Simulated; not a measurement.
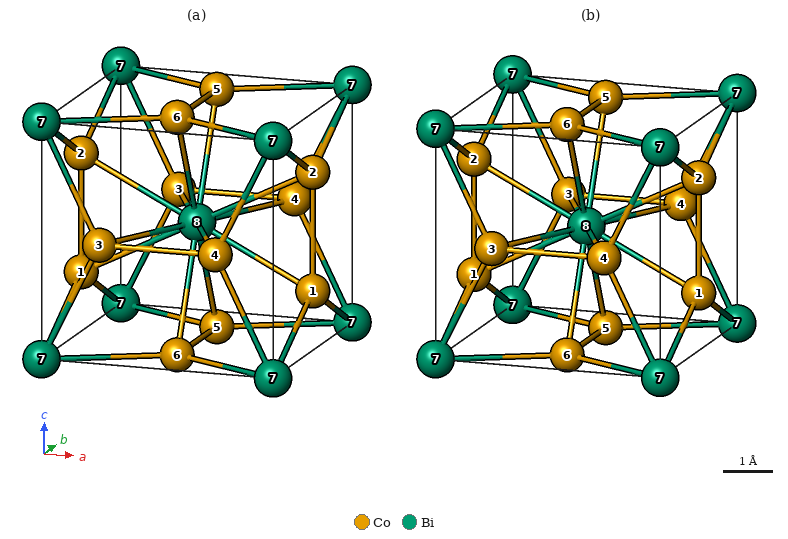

The structure of a crystal of Co$_{3}$Bi (built on the A15_223 type) (coarse preliminary run) before (left) and after (right) a relaxation, at one scale.

A ball-and-stick model of the cell of the calculation, seen slightly off an axis.

Case: A15 type (Pm-3n, No. 223).

Computed with DFT PBE, scalar-relativistic, plane waves, PAW.

Input
```yaml
crystal:
  lattice:
    - [5.0150810786, 0.0, 0.0]
    - [0.0, 5.0150810786, 0.0]
    - [0.0, 0.0, 5.0150810786]
  atoms:
    - { symbol: Co, position: [0.0, 0.5, 0.25], spin: 1.67 }
    - { symbol: Co, position: [0.0, 0.5, 0.75], spin: 1.67 }
    - { symbol: Co, position: [0.25, 0.0, 0.5], spin: 1.67 }
    - { symbol: Co, position: [0.75, 0.0, 0.5], spin: 1.67 }
    - { symbol: Co, position: [0.5, 0.75, 0.0], spin: 1.67 }
    - { symbol: Co, position: [0.5, 0.25, 0.0], spin: 1.67 }
    - { symbol: Bi, position: [0.0, 0.0, 0.0] }
    - { symbol: Bi, position: [0.5, 0.5, 0.5] }
basis:
  ecutwfc: 420
kpoints:
  mp_grid: { grid: [4, 4, 4] }
hamiltonian:
  xc: pbe
scf:
  occupations: { method: gaussian, width: 0.1 }
  lower_state_search: "off"
output:
  forces: true
  stress: true
  eigenvalues: true
  populations: true
magnetization:
  spin_polarized: true
relax:
  adjacent_minimum: "off"
  f_tol: 0.04
  max_steps: 70
  cell: { stress_tol: 0.4 }
```

Launched with:
```bash
dft run input.yaml --threads 1 --pin off --max-ram 2560MiB --backend cpu --events-out ev --progress --plain --runs-dir out
```

What changed between the two?

Over 3 accepted moves (4 points after the start) the energy falls by 46.9 meV per atom. All forces vanish by symmetry, so only the cell relaxes. The pressure goes from −10.00 to 0.00 GPa. At 1 point the geometry stayed and the basis and grid were re-selected for the new cell (energy shift of 0.9 meV per atom at most each time). The atoms keep their places relative to the cell (all moves are under 0.005 Å). Cell: a = b = c 5.015 → 4.866 Å (−3.0 %). Volume −8.6 %. Among the contacts that change: Co1–Bi7 2.804 → 2.720 Å, Co1–Co2 2.508 → 2.433 Å. The space group stays Pm-3n (No. 223).

Time and hardware: the PBE cell relaxation behind this (8 atoms in its input) needed 83 s (wall time) on one thread of Arm Neoverse V2, with a peak memory of 0.53 GiB. The host was shared, and the program was a development build.
